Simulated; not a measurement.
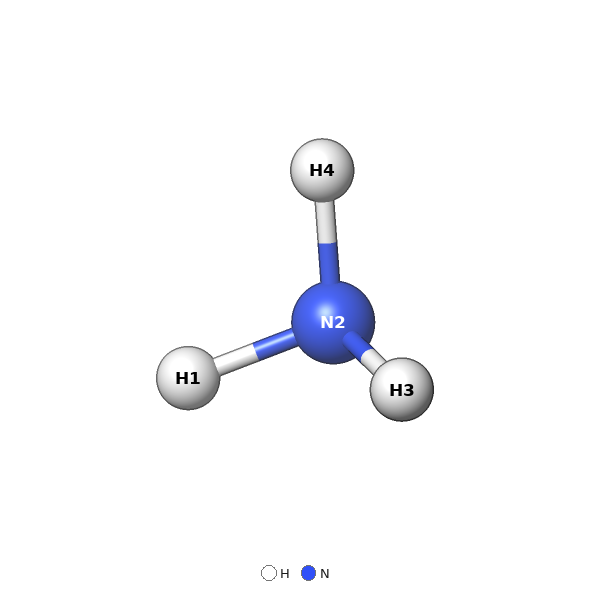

Numbered structure. Computed geometry: PBE0-D4/def2-TZVP optimisation.

Give these bond angles: H1–N2–H3.

| angle | degrees |
| --- | --- |
| H1–N2–H3 | 107.1 |

Run time: the PBE0-D4/def2-TZVP relaxation behind this (4 atoms in its input) took 1.1 s (wall time) on 4 threads of AMD EPYC 7R13. The host was shared, and the program was a development build.
